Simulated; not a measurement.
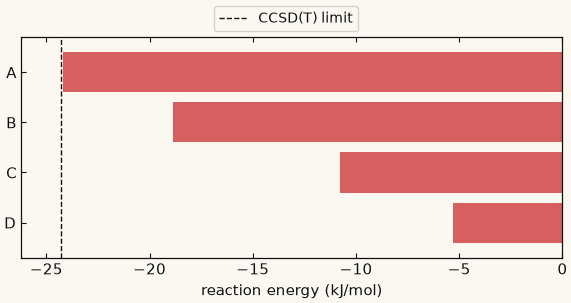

Electronic reaction energy of HfH₃Se₃F ([F][Hf]([SeH])([SeH])[SeH]) + CH₄ClFSeSi (C[Si](F)(Cl)[SeH]) → HfH₄Se₄ ([SeH][Hf]([SeH])([SeH])[SeH]) + CH₃ClF₂Si (C[Si](F)(F)Cl) (SMILES in brackets) at several levels (functionals in def2-TZVPP unless a basis is named), isolated molecules at PBE0-D4 triple-zeta geometries, minima by their frequencies, no zero-point or thermal terms. The line is frozen-core CCSD(T) at the basis limit (MP2 extrapolated from triple and quadruple zeta, plus CCSD(T) less MP2 in a smaller set). No dispersion term is added to r2SCAN0. The distance of CCSD/def2-SVP to the limit includes basis error. Core potentials past Kr. The limit lies 4.1 kJ/mol from CCSD(T)/def2-TZVPP, so the line itself is uncertain by a part of that.

The letters stand for CCSD/def2-SVP, HF/def2-TZVPP, r2SCAN0 and ωB97M-V. Which is which?

A: HF/def2-TZVPP (−24.2 kJ/mol); B: r2SCAN0 (−18.9 kJ/mol); C: ωB97M-V (−10.8 kJ/mol); D: CCSD/def2-SVP (−5.3 kJ/mol).

Caveats: no scalar relativity up to krypton; outer-core shells are correlated without core-valence functions, which makes the correlated values less sure; spin-orbit coupling is left out, and with Hf it can shift these values.
